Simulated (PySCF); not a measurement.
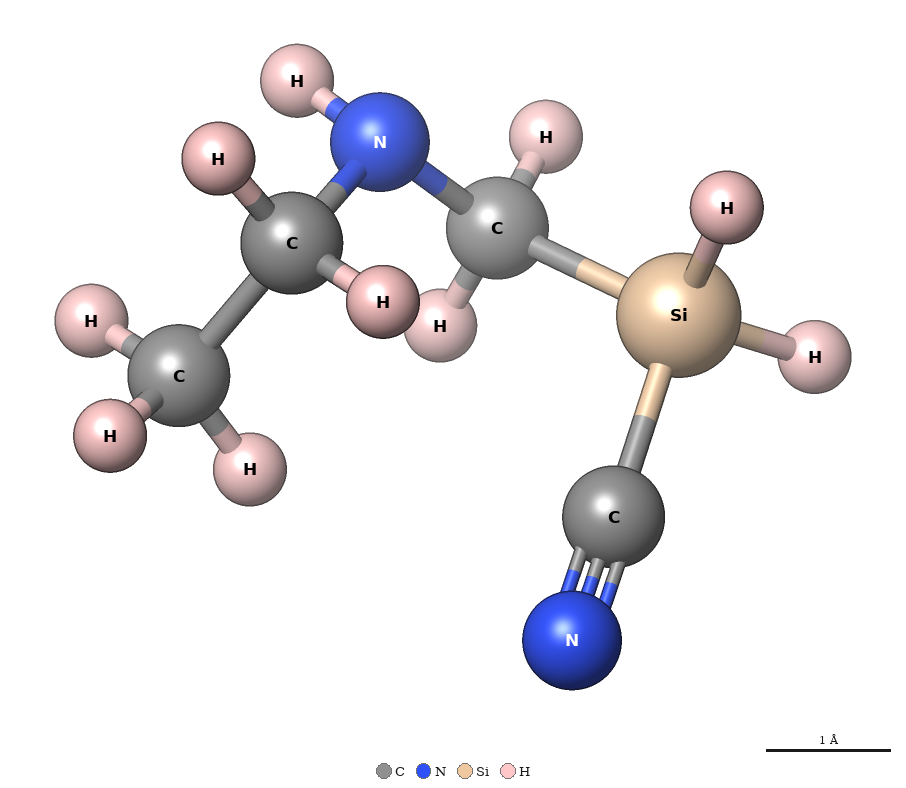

Depth is shown by fading: the farther an atom, the more it takes the colour of the background. Computed geometry: GFN2-xTB optimisation. No frequency run is at hand to confirm it as a minimum. Masses are those of the most abundant isotopes; constants are for the rigid equilibrium geometry.

Q: Classify the rotor and give the rotational constants (GHz).

A: An asymmetric top (C1): A = 2.58, B = 1.64, C = 1.12 GHz. Ray's parameter κ is −0.29, nearer the prolate limit.

The TDDFT PBE0/def2-SVPD run behind this (17 atoms in its input) took 2.6 min (wall time) on one thread of Intel Xeon at 2.5 GHz, with a peak memory of 0.89 GiB. The host was shared with other jobs, which can slow a run.
